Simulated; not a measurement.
System: C3H6Li (SMILES [Li][CH2][CH+]C) (charge +1).

Input

```
crystal:
  periodic: [false, false, false]
  atoms:
    - symbol: C
      position_ang: [-0.084273, 0.698216, 0.384168]
    - symbol: C
      position_ang: [-0.436197, 1.000828, -0.887050]
    - symbol: C
      position_ang: [0.918743, -0.327266, 0.793229]
    - symbol: Li
      position_ang: [-2.139277, -0.388371, -0.828662]
    - symbol: H
      position_ang: [-0.536240, 1.282863, 1.198619]
    - symbol: H
      position_ang: [-1.076041, 1.867342, -1.101788]
    - symbol: H
      position_ang: [1.770101, 0.186504, 1.274312]
    - symbol: H
      position_ang: [0.514912, -1.008125, 1.561189]
    - symbol: H
      position_ang: [0.068075, 0.525211, -1.740632]
    - symbol: H
      position_ang: [1.305697, -0.909562, -0.055744]
basis:
  gaussian: {orbitals: def2-TZVPD}
total_charge: 1
hamiltonian: {xc: {name: PBE0}}
output: {forces: true, orbitals: {seedname: orbitals}}
```

Run with:

```sh
dft run input.yaml --threads 1 --pin off --max-ram 2610MiB --events-out events.jsonl --progress --plain --runs-dir runs
```

Geometry: B3LYP-D3(BJ)/def2-SVP.

All numbers below come from isolated molecule in a Gaussian basis; Kohn-Sham density functional theory, functional PBE0.

> What will maps of the electron density and electron localisation function show?

C–C (1.35 Å): ρ is about 2.3 e/Å³ halfway; the ELF peaks at about 0.95 between the atoms; localised, covalent bonding.
C–H (1.10 Å): ρ at the midpoint is about 2 e/Å³; the ELF climbs to about 1 towards the hydrogen, as it does in any bond to H; an ordinary covalent bond to hydrogen.
C–C (1.49 Å): ρ at the midpoint is about 1.8 e/Å³; the ELF peaks at about 0.95 between the atoms: a shared electron pair.

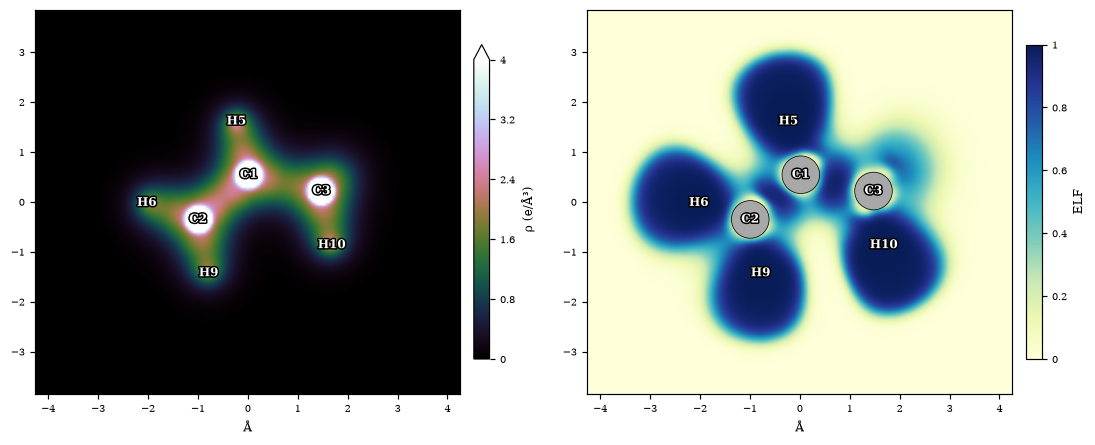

Computed electron density and electron localisation function on the plane of atoms C3, C1 and H5, in this order. Grey discs cover the atomic cores in the ELF map. 

Cost: the run behind this (10 atoms in its input) took 6.3 s on one thread of Arm Neoverse V1. The host was shared with other jobs. The program was a development build.
